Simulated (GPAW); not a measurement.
## Ti L₃ ELNES/XANES of Ti3InC (Pm-3m) from DFT

What does one-electron theory with a core hole give for the Ti L₃ edge of Ti3InC (Pm-3m)?

Main program and level: GPAW 26.7.0; X-ray absorption from dipole matrix elements to empty bands, plane-wave PAW LDA.

### Step 1. The starting structure

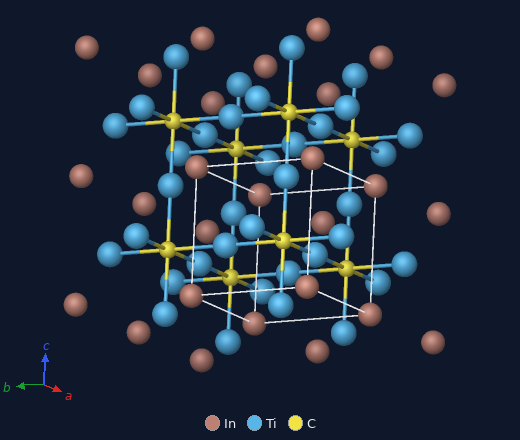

The cell as given, from a free direction (indium pink, titanium blue, carbon yellow). 2×2×2 cells are drawn. Some periodic images of atoms are drawn too.

As a file:

```cif
data_structure
_symmetry_space_group_name_H-M 'P 1'
_symmetry_Int_Tables_number 1
_cell_length_a 4.2356
_cell_length_b 4.2356
_cell_length_c 4.2356
_cell_angle_alpha 90.000
_cell_angle_beta 90.000
_cell_angle_gamma 90.000
_cell_volume 75.99
loop_
_atom_site_label
_atom_site_type_symbol
_atom_site_fract_x
_atom_site_fract_y
_atom_site_fract_z
_atom_site_occupancy
In1 In 0.00000 0.00000 0.00000 1
Ti2 Ti 0.00000 0.50000 0.50000 1
Ti3 Ti 0.50000 0.00000 0.50000 1
Ti4 Ti 0.50000 0.50000 0.00000 1
C5 C 0.50000 0.50000 0.50000 1
```

### Step 2. Ground state of the crystal

The ground state comes first: it tells whether the system has a gap, which decides how the excited electron is treated.

scf.py

```python
import numpy as np
from ase import Atoms
from ase.parallel import parprint, paropen
from gpaw import GPAW, PW, FermiDirac, Mixer, MixerDif, setup_paths
from gpaw.test import gen
setup_paths.insert(0, '.')
gen('Ti', name='nch2p', xcname='LDA', corehole=(2, 1, 0), write_xml=True)
from gpaw.mpi import world
world.barrier()

atoms = Atoms('InTi3C',
    cell=[[4.23556108, 0, 0],
     [0, 4.23556108, 0],
     [0, 0, 4.23556108]],
    scaled_positions=[[0, 0, 0],
     [0, 0.5, 0.5],
     [0.5, 0, 0.5],
     [0.5, 0.5, 0],
     [0.5, 0.5, 0.5]],
    pbc=True)
atoms.calc = calc = GPAW(legacy_gpaw=True, mode=PW(430, force_complex_dtype=True), xc='LDA', setups={1: 'nch2p'},
    kpts={'size': (6, 6, 6), 'gamma': True}, occupations=FermiDirac(0.05),
    charge=0, mixer=Mixer(0.1, 5, 50), maxiter=150,
    convergence={'density': 0.0001, 'eigenstates': 1e-6}, txt='scf.txt')
energy = atoms.get_potential_energy() + calc.get_reference_energy()
ef = calc.get_fermi_level()
out = dict(energy=energy, fermi=ef, forces=atoms.get_forces().tolist())
parprint(f'all-electron energy {energy:.4f} eV, Fermi level {ef:.4f} eV')
ev = np.array([[calc.get_eigenvalues(k, s) for k in range(len(calc.get_ibz_k_points()))] for s in range(calc.get_number_of_spins())])
out['homo'], out['lumo'], out['counts'] = ev[ev < ef].max(), ev[ev > ef].min(), sorted(set((ev < ef).sum((0, 2)).tolist()))
out['filled'] = (ev[:, 0] < ef).sum(1).tolist()
import json
with paropen('out.json', 'w') as f:
    json.dump(out, f)
```

Started as:

```bash
$ OMP_NUM_THREADS=1 mpirun -n 4 gpaw python scf.py
```

Numbers of over 12 decimals in the logs are rounded to 6 here.

Output:

```text
Input parameters:
  convergence: {density: 0.0001,
                eigenstates: 1e-06}
  kpts: {gamma: True,
         size: (6, 6, 6)}
  maxiter: 150
  mixer: {backend: pulay,
          beta: 0.1,
          method: separate,
          nmaxold: 5,
          weight: 50}
  mode: {ecut: 430.0,
         force_complex_dtype: True,
         name: pw}
  occupations: {fixmagmom: False,
                name: fermi-dirac,
                width: 0.05}
  setups: {1: nch2p}

Initialize ...

[... PAW data sets ...]

Reference energy: -230374.940131  # eV

Spin-paired calculation

[... convergence settings ...]
Symmetries present (total): 16
  [... symmetry matrices ...]

216 k-points: 6 x 6 x 6 Monkhorst-Pack grid + [1/12,1/12,1/12]
40 k-points in the irreducible part of the Brillouin zone
       k-points in crystal coordinates                weights
   0:     0.00000000    0.00000000    0.00000000          1/216
   1:     0.00000000    0.16666667    0.00000000          4/216
   2:     0.00000000    0.16666667    0.16666667          4/216
   3:     0.00000000    0.33333333    0.00000000          4/216
   4:     0.00000000    0.33333333    0.16666667          8/216
   5:     0.00000000    0.33333333    0.33333333          4/216
   6:     0.00000000    0.50000000    0.00000000          2/216
   7:     0.00000000    0.50000000    0.16666667          4/216
   8:     0.00000000    0.50000000    0.33333333          4/216
   9:     0.00000000    0.50000000    0.50000000          1/216
          ...
  39:     0.50000000    0.50000000    0.50000000          1/216

Wave functions: Plane wave expansion
  Cutoff energy: 430.000 eV
  Number of coefficients (min, max): 1514, 1568
  Pulay-stress correction: 0.000000 eV/Ang^3 (de/decut=0.000000)
  Using FFTW library
  Wavefunction extrapolation:
    Improved wavefunction reuse through dual PAW basis

Occupation numbers: Fermi-Dirac:
  width: 0.0500  # eV

Eigensolver
   Davidson(niter=2)

Densities:
  Coarse grid: 21*21*21 grid
  Fine grid: 42*42*42 grid
  Total Charge: 0.000000

Density mixing:
  Method: separate
  Backend: pulay
  Linear mixing parameter: 0.1
  old densities: 5
  Width of damping distribution: 1.1
  Damping of long wavelength oscillations: 50

[... Hamiltonian set-up ...]
Number of atoms: 5
Number of atomic orbitals: 52
Number of bands in calculation: 36
Number of valence electrons: 53
Bands to converge: occupied

... initialized

Initializing position-dependent things.

Density initialized from atomic densities
Creating initial wave functions:
  36 bands from LCAO basis set

Positions:
   0 In     0.000000    0.000000    0.000000    ( 0.0000,  0.0000,  0.0000)
   1 Ti     0.000000    2.117781    2.117781    ( 0.0000,  0.0000,  0.0000)
   2 Ti     2.117781    0.000000    2.117781    ( 0.0000,  0.0000,  0.0000)
   3 Ti     2.117781    2.117781    0.000000    ( 0.0000,  0.0000,  0.0000)
   4 C      2.117781    2.117781    2.117781    ( 0.0000,  0.0000,  0.0000)

Unit cell:
           periodic     x           y           z      points  spacing
  1. axis:    yes    4.235561    0.000000    0.000000    21     0.2017
  2. axis:    yes    0.000000    4.235561    0.000000    21     0.2017
  3. axis:    yes    0.000000    0.000000    4.235561    21     0.2017

  Lengths:   4.235561   4.235561   4.235561
  Angles:   90.000000  90.000000  90.000000

Effective grid spacing dv^(1/3) = 0.2017

iter:   1   -43.128293
iter:   2   -40.665420   -0.77  -1.24
iter:   3   -38.896205   +0.01  -1.34
iter:   4   -38.925134   -1.32  -1.68
iter:   5   -38.974742   -2.23  -1.71
iter:   6   -38.934727   -1.30  -1.78
iter:   7   -38.899489   -2.28  -2.34
iter:   8   -38.892663   -3.32  -2.42
iter:   9   -38.892075c  -3.71  -3.17
iter:  10   -38.891938c  -4.40  -3.23
iter:  11   -38.891867c  -4.08  -3.31
iter:  12   -38.891868c  -5.16  -3.85
iter:  13   -38.891786c  -5.15  -4.00c
iter:  14   -38.891775c  -5.80  -4.16c
iter:  15   -38.891753c  -5.76  -4.26c
iter:  16   -38.891742c  -5.96  -4.31c
iter:  17   -38.891750c  -6.56c -4.25c

Converged after 17 iterations.

Dipole moment: (-0.000000, -0.000000, -0.000000) |e|*Ang

Energy contributions relative to reference atoms: (reference = -230374.940131)

Kinetic:        +32.683338
Potential:      -31.951734
External:        +0.000000
XC:             -39.862246
Entropy (-ST):   -0.028782
Local:           +0.253283
SIC:             +0.000000
--------------------------
Free energy:    -38.906141
Extrapolated:   -38.891750

Showing only first 2 kpts
 Kpt  Band  Eigenvalues  Occupancy
  0    24      7.74903    2.00000
  0    25      7.74903    2.00000
  0    26      7.74903    2.00000
  0    27     10.46201    0.00000

  1    24      7.73716    2.00000
  1    25      7.80867    2.00000
  1    26      7.86424    2.00000
  1    27      9.99820    0.00000

Fermi level: 9.07466

No gap
No difference between direct/indirect transitions

Forces in eV/Ang:
  0 In    0.00000    0.00000    0.00000
  1 Ti   -0.00000    0.00000    0.00000
  2 Ti   -0.00000    0.00000    0.00000
  3 Ti    0.00000    0.00000    0.00000
  4 C    -0.00000    0.00000    0.00000
Scalar-relativistic atomic LDA calculation for Ti (Titanium, Z=22)
Core hole in 2p state (2p occupation: 6.0)
600 radial gridpoints.
|------------------------------------------------|
|------------------------------------------------|
[... the atom generator's iteration count ...]

Energy contributions:
-------------------------
Kinetic:     +858.169401
XC:           -40.035523
Potential:  -1669.760805
-------------------------
Total:       -851.626927

state      eigenvalue         ekin         rmax
-----------------------------------------------
1s^2.0 :  -178.412898   235.142209        0.046
2s^2.0 :   -19.674824    40.676506        0.270
2p^6.0 :   -16.315972    39.591103        0.219
3s^2.0 :    -2.287902     8.427789        0.869
3p^6.0 :    -1.425558     7.161594        0.900
3d^2.0 :    -0.164024     3.704740        0.977
4s^2.0 :    -0.168799     0.875365        2.882
4p^0.0 :    -0.056429     0.465286        3.811
-----------------------------------------------
(units: Bohr and Hartree)

Generating PAW setup
Kinetic energy of the core from tauc = 793.509929
Cutoffs:
rc(s)=2.400
rc(p)=2.000
rc(d)=2.000
rc(vbar)=1.800
rc(comp)=2.300
rc(nct)=2.400

Kinetic energy of the core states: 789.184048
Charge: 0.0
Core electrons: 10.0
Valence electrons: 12.0
Pseudo-core charge: 0.000001
Shape function alpha=1.890
Pseudo-electron charge 6.382666
state    eigenvalue         norm
--------------------------------
3s(2) :    -2.287902     0.302066
4s(2) :    -0.168799     0.990650
3p(6) :    -1.425558     0.436626
4p(0) :    -0.056429     0.981035
3d(2) :    -0.164024     0.588737
*d    :     0.835976
--------------------------------

Diagonalizing with gridspacing h=0.050

state   all-electron     PAW
-------------------------------
3s:      -2.287902    -2.288205
3p:      -1.425558    -1.426242
3d:      -0.164024    -0.164519
*f:                    0.065395
-------------------------------
all-electron energy -230413.8319 eV, Fermi level 9.0747 eV
```

Elapsed: 13 s, on 4 MPI ranks of Intel Xeon Platinum 8488C (Sapphire Rapids), shared host; peak memory 0.21 GiB; 52 s of CPU time.

The mesh shows no gap, so the system is treated as a metal and the core electron is put at the Fermi level (neutral cell).

### Step 3. Spectrum without a core hole, Ti atom 2

Without a hole the spectrum is the empty density of states of the right symmetry on the absorber, weighted by matrix elements. It needs only the small cell and serves as the baseline. The data set with a hole of occupation 0 only carries the core orbital.

The absorber has 2 C at 2.12 Å (linear, site symmetry 4/mmm).

xas.py

```python
import numpy as np
from ase import Atoms
from ase.parallel import parprint, paropen
from gpaw import GPAW, PW, FermiDirac, Mixer, MixerDif, setup_paths
from gpaw.test import gen
setup_paths.insert(0, '.')
gen('Ti', name='nch2p', xcname='LDA', corehole=(2, 1, 0), write_xml=True)
from gpaw.mpi import world
world.barrier()

atoms = Atoms('InTi3C',
    cell=[[4.23556108, 0, 0],
     [0, 4.23556108, 0],
     [0, 0, 4.23556108]],
    scaled_positions=[[0, 0, 0],
     [0, 0.5, 0.5],
     [0.5, 0, 0.5],
     [0.5, 0.5, 0],
     [0.5, 0.5, 0.5]],
    pbc=True)
atoms.calc = calc = GPAW(legacy_gpaw=True, mode=PW(430, force_complex_dtype=True), xc='LDA', setups={1: 'nch2p'},
    kpts={'size': (8, 8, 8), 'gamma': True}, occupations=FermiDirac(0.1),
    charge=0, mixer=Mixer(0.1, 5, 50), maxiter=150,
    convergence={'density': 0.0001, 'eigenstates': 1e-6}, txt='scf.txt')
energy = atoms.get_potential_energy() + calc.get_reference_energy()
ef = calc.get_fermi_level()
out = dict(energy=energy, fermi=ef, forces=atoms.get_forces().tolist())
parprint(f'all-electron energy {energy:.4f} eV, Fermi level {ef:.4f} eV')
ev = np.array([[calc.get_eigenvalues(k, s) for k in range(len(calc.get_ibz_k_points()))] for s in range(calc.get_number_of_spins())])
out['homo'], out['lumo'], out['counts'] = ev[ev < ef].max(), ev[ev > ef].min(), sorted(set((ev < ef).sum((0, 2)).tolist()))
out['filled'] = (ev[:, 0] < ef).sum(1).tolist()

from ase.units import Ha
from gpaw.xas import dipole_matrix_elements
nb = int(calc.get_number_of_electrons() / 2) + 63
top, nb = nb, nb + 8 + nb // 12
nscf = calc.fixed_density(kpts={'size': (7, 7, 7), 'gamma': True}, nbands=nb,
    convergence={'bands': top, 'eigenstates': 5e-3}, maxiter=60, txt='nscf.txt')
cell = atoms.cell.array
ops = [cell.T @ U.T @ np.linalg.inv(cell.T) for U in nscf.wfs.kd.symmetry.op_scc]
E = np.arange(-25, 34, 0.1)
fwhm = np.interp(E, [4, 25], [0.9, 3.5])
Y, X, zero, highest = 0, 0, 1e9, 1e9
for spin in range(nscf.get_number_of_spins()):
    wfs = nscf.wfs
    mine = wfs.bd.get_slice()  # this rank's bands
    A = dipole_matrix_elements(wfs.setups[1])
    eps = np.zeros((wfs.kd.nibzkpts, nb))
    d = np.zeros((3, A.shape[1], wfs.kd.nibzkpts, nb), complex)
    for kpt in wfs.kpt_u:
        if kpt.s == spin and 1 in kpt.P_ani:
            eps[kpt.k, mine] = kpt.eps_n * Ha
            d[:, :, kpt.k, mine] = (kpt.weight * wfs.nspins / 2) ** 0.5 * np.inner(A, kpt.P_ani[1])
    world.sum(eps)
    world.sum(d)
    T = np.einsum('amkn,bmkn->abkn', d, d.conj()).real
    T = sum(np.einsum('ai,ijkn,bj->abkn', R, T, R) for R in ops) / len(ops)
    empty = eps > ef
    zero, highest = min(zero, eps[empty].min()), min(highest, eps[:, top - 1].min())
    lines = [(eps, T, empty)] if spin == 0 else lines + [(eps, T, empty)]
for eps, T, empty in lines:
    f = np.einsum('aakn->akn', T).reshape(3, -1)
    x = eps.ravel() - zero
    w = np.interp(x, E, fwhm) / 2.35482
    g = np.exp(-0.5 * ((E[:, None] - x) / w) ** 2) / (w * (2 * np.pi) ** 0.5)
    Y = Y + (f * empty.ravel()) @ g.T
    X = X + (f * ~empty.ravel()) @ g.T
out.update(E=E.round(2).tolist(), xas=Y.tolist(), xes=X.tolist(), zero=zero, valid=highest - zero, nk=len(eps), nb=nb)
for i in range(0, len(E), 10):
    parprint(f'{E[i]:7.2f}', *(f'{v:10.3e}' for v in Y[:, i]))
import json
with paropen('out.json', 'w') as f:
    json.dump(out, f)
```

Started as:

```bash
$ OMP_NUM_THREADS=1 mpirun -n 4 gpaw python xas.py
```

Output:

```text
Input parameters:
  convergence: {density: 0.0001,
                eigenstates: 1e-06}
  kpts: {gamma: True,
         size: (8, 8, 8)}
  maxiter: 150
  mixer: {backend: pulay,
          beta: 0.1,
          method: separate,
          nmaxold: 5,
          weight: 50}
  mode: {ecut: 430.0,
         force_complex_dtype: True,
         name: pw}
  occupations: {fixmagmom: False,
                name: fermi-dirac,
[...]
*d    :     0.835976
--------------------------------

Diagonalizing with gridspacing h=0.050

state   all-electron     PAW
-------------------------------
3s:      -2.287902    -2.288205
3p:      -1.425558    -1.426242
3d:      -0.164024    -0.164519
*f:                    0.065395
-------------------------------
all-electron energy -230413.8303 eV, Fermi level 9.0761 eV
[...]
32.00  2.508e-04  2.295e-04  2.295e-04
  33.00  2.253e-04  2.139e-04  2.139e-04
[key lines of the parts left out:]
Converged after 18 iterations.
Dipole moment: (-0.000000, -0.000000, 0.000000) |e|*Ang
Free energy:    -38.950256
Fermi level: 9.07605
```

Elapsed: 36 s, on 4 MPI ranks; peak memory 0.32 GiB; 2.4 min of CPU time.

The Ti L₃ spectrum, Ti atom 2, no core hole (energy from the lowest empty level; intensity scaled to a mean of 1 over the first 20 eV):

| E (eV) | intensity |
| --- | --- |
| -2.0 | 0.00 |
| -0.5 | 0.20 |
| 1.0 | 3.07 |
| 2.5 | 2.36 |
| 4.0 | 1.58 |
| 5.5 | 1.08 |
| 7.0 | 0.62 |
| 8.5 | 0.71 |
| 10.0 | 0.47 |
| 11.5 | 0.38 |
| 13.0 | 0.43 |
| 14.5 | 0.49 |
| 16.0 | 0.39 |
| 17.5 | 0.26 |
| 19.0 | 0.31 |
| 20.5 | 0.42 |
| 22.0 | 0.40 |
| 23.5 | 0.35 |
| 25.0 | 0.34 |
| 26.5 | 0.34 |
| 28.0 | 0.34 |
| 29.5 | 0.35 |
| 31.0 | 0.34 |

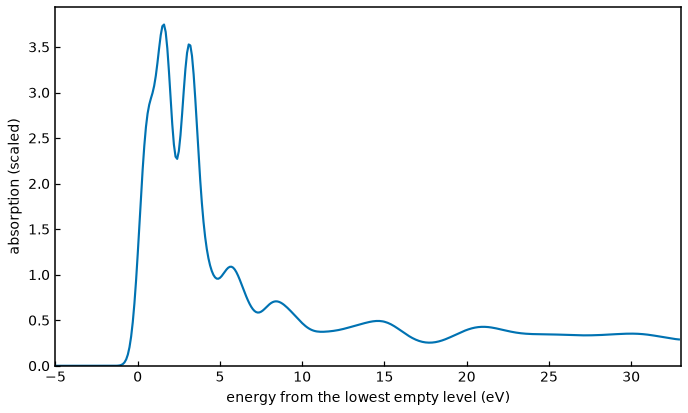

The Ti L₃ edge, Ti atom 2, no core hole: main maxima at 1.6, 3.1 and 5.7 eV.

Main maxima below 30 eV (height): 1.6 eV (3.75), 3.1 eV (3.53), 5.7 eV (1.09), 8.4 eV (0.71), 14.6 eV (0.49) and 21.0 eV (0.43). At an L edge the dipole rule selects empty d (and weakly s) states on the absorber, and the strong line at the onset measures the empty part of its d band. 2p–3d multiplets, which reshape such L edges, aren't in a one-electron spectrum.

The same matrix elements for filled bands give the Ti L₃ emission of Ti atom 2 (ground-state approximation; energy from the lowest empty level, largest value 1):

```
E (eV)  emission
 -24.0      0.00
 -22.5      0.00
 -21.0      0.00
 -19.5      0.00
 -18.0      0.00
 -16.5      0.00
 -15.0      0.00
 -13.5      0.00
 -12.0      0.00
 -10.5      0.04
  -9.0      0.00
  -7.5      0.01
  -6.0      0.03
  -4.5      0.23
  -3.0      0.37
  -1.5      0.97
   0.0      0.65
   1.5      0.00
   3.0      0.00
```

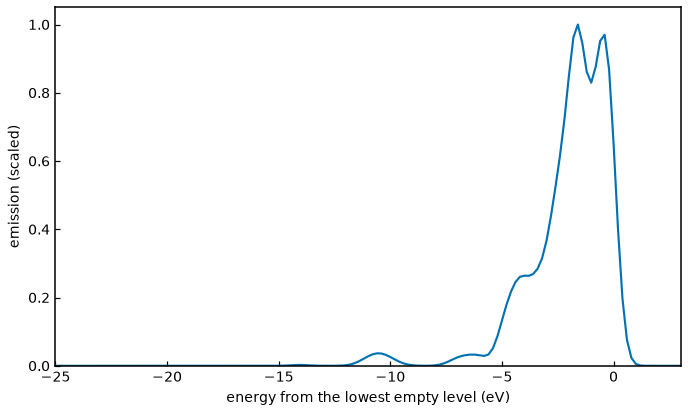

X-ray emission from the filled bands.

Emission maxima: -1.6 eV (1.00) and -0.4 eV (0.97).

### Step 4. Supercell without a hole, the energy reference

The photon energy needs a difference of total energies, so the cell and mesh of the coming hole run are first run without a hole.

Changes to scf.py since step 2:

```diff
@@ -10,14 +10,19 @@
 
-atoms = Atoms('InTi3C',
-    cell=[[4.23556108, 0, 0],
-     [0, 4.23556108, 0],
-     [0, 0, 4.23556108]],
+atoms = Atoms('In2Ti6C2',
+    cell=[[4.23556108, 0, 4.23556108],
+     [0, 4.23556108, 4.23556108],
+     [-4.23556108, 0, 4.23556108]],
     scaled_positions=[[0, 0, 0],
+     [0.5, 0, 0.5],
+     [0, 0.5, 0],
+     [0.5, 0.5, 0.5],
+     [0.5, 0, 0],
+     [0, 0, 0.5],
      [0, 0.5, 0.5],
-     [0.5, 0, 0.5],
      [0.5, 0.5, 0],
-     [0.5, 0.5, 0.5]],
+     [0.25, 0.5, 0.75],
+     [0.75, 0.5, 0.25]],
     pbc=True)
-atoms.calc = calc = GPAW(legacy_gpaw=True, mode=PW(430, force_complex_dtype=True), xc='LDA', setups={1: 'nch2p'},
-    kpts={'size': (6, 6, 6), 'gamma': True}, occupations=FermiDirac(0.05),
+atoms.calc = calc = GPAW(legacy_gpaw=True, mode=PW(430, force_complex_dtype=True), xc='LDA', setups={2: 'nch2p'},
+    kpts={'size': (6, 6, 6), 'gamma': True}, occupations=FermiDirac(0.1),
     charge=0, mixer=Mixer(0.1, 5, 50), maxiter=150,
```

Started as:

```bash
$ OMP_NUM_THREADS=1 mpirun -n 4 gpaw python scf.py
```

Output:

```text
Input parameters:
  convergence: {density: 0.0001,
                eigenstates: 1e-06}
  kpts: {gamma: True,
         size: (6, 6, 6)}
  maxiter: 150
  mixer: {backend: pulay,
          beta: 0.1,
          method: separate,
          nmaxold: 5,
          weight: 50}
  mode: {ecut: 430.0,
         force_complex_dtype: True,
         name: pw}
  occupations: {fixmagmom: False,
                name: fermi-dirac,
[...]
4s(2) :    -0.168799     0.990650
3p(6) :    -1.425558     0.436626
4p(0) :    -0.056429     0.981035
3d(2) :    -0.164024     0.588737
*d    :     0.835976
--------------------------------

Diagonalizing with gridspacing h=0.050

state   all-electron     PAW
-------------------------------
3s:      -2.287902    -2.288205
3p:      -1.425558    -1.426242
3d:      -0.164024    -0.164519
*f:                    0.065395
-------------------------------
all-electron energy -460827.6625 eV, Fermi level 9.0733 eV
[key lines of the parts left out:]
Converged after 29 iterations.
Dipole moment: (-0.000000, -0.000000, -0.000000) |e|*Ang
Free energy:    -77.901876
Fermi level: 9.07328
```

It took 90 s on 4 MPI ranks; peak memory 0.32 GiB.

Reference energy: -460827.662 eV with the cores included.

[end of part 1 of 3]

[Banner, clock and machine lines of the logs are left out without a mark of their own.]

[Logs are printed without paths, hosts, clocks, repeated set-up lines and the standing remarks that a program may print on its own settings, such as how far it seeks lower states.]

[Hosts, paths, dates, database ids (printed as entryN), source tags and the programs' standing remarks are cut or masked in the printed files.]

[Lists of maxima count a maximum above −3 eV only where it reaches 4 % of the highest in the window and stands out from its surroundings by 2 % of it (1.5 % where it reaches 55 %); shoulders and weaker maxima are passed over, and of the rest the first, up to two pre-edge ones and the few strongest are named.]
